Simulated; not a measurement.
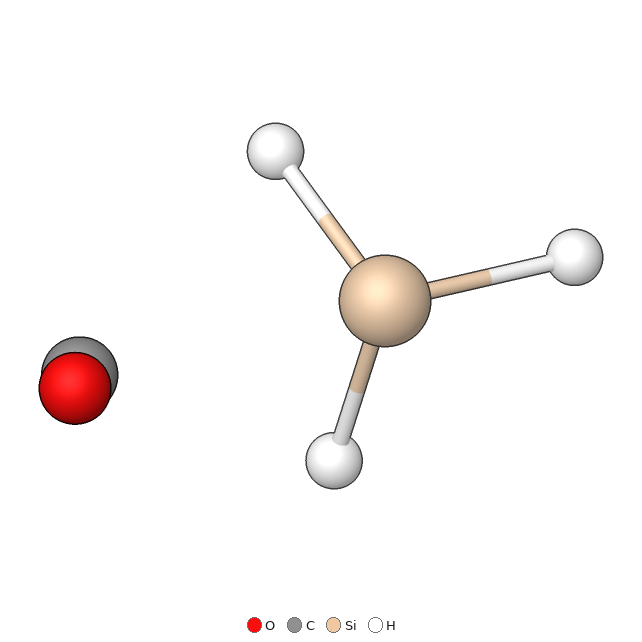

State: charge −1, singlet. The computed structure is the end point of a PBE0-D4/def2-TZVPD optimisation. No frequency run is at hand to confirm it as a minimum. Level of theory: RHF-CCSD(T), frozen core/def2-TZVPPD.

What does the calculation give?

The species is CH₃OSi⁻.
- T1 diagnostic: 0.018

Timing: the CCSD(T)/def2-TZVPPD run behind this (6 atoms in its input) took 35 s on 2 threads of Intel Xeon Platinum 8259CL. The host was shared with other jobs. The program was a development build.
